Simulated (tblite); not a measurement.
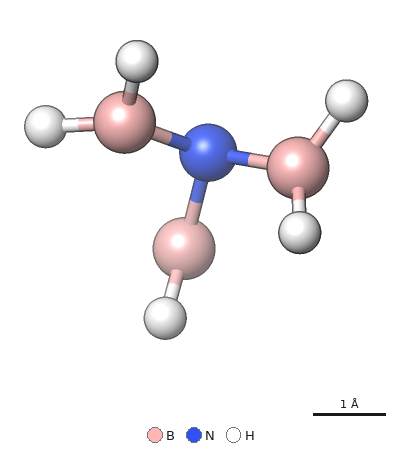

B$_{3}$NH$_{5}$ (multiplicity 2), before the relaxation. A ball-and-stick model, seen at a tilt.

These are results of GFN2-xTB geometry optimisation, gas phase (tblite), not measurements.

```xyz
9

B    -1.2955   -0.8029   -0.8282
N    -0.0712    0.0908   -0.7251
B     1.1004   -0.7791   -0.2127
B    -0.3418    1.1855    0.3098
H    -1.7428   -1.3725    0.1215
H     0.9504   -1.4601    0.7395
H     2.1972   -0.4338   -0.4647
H     0.5717    1.8024    0.7647
H    -1.3548    1.7757    0.2700
```

What does the optimiser find from here?

The atom that moves furthest after the best rigid fit is H6 (1.23 Å). Largest moves by element: H 1.23 Å, N 0.62 Å, B 0.31 Å. Among the contacts that change: B1–N2 1.519 → 1.404 Å, N2–B3 1.547 → 1.432 Å, N2–B4 1.531 → 1.432 Å, B1–H5 1.194 → 1.162 Å. Bond angles that change, for instance: B3–N2–B4 108.2° → 120.5°, B1–N2–B3 107.6° → 119.7°, B1–N2–B4 108.9° → 119.7°. After 76 geometry steps the energy has fallen by 1.508 eV. The run took 0.17 s on 1 thread of Arm Neoverse V2, on a shared host.

The structure at the end:

```xyz
9

B    -1.2826   -0.8285   -0.5150
N    -0.1490   -0.0920   -0.1372
B     1.1294   -0.7357   -0.0809
B    -0.2728    1.3067    0.1452
H    -2.0420   -1.3849    0.1670
H     1.2192   -1.8629   -0.3952
H     2.0613   -0.1303    0.2798
H     0.6724    1.9117    0.4694
H    -1.3224    1.8219    0.0417
```

After the run, drawn alike:

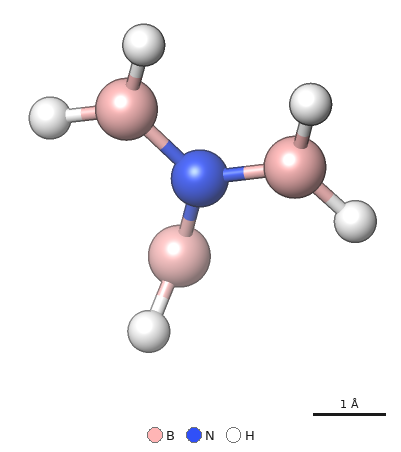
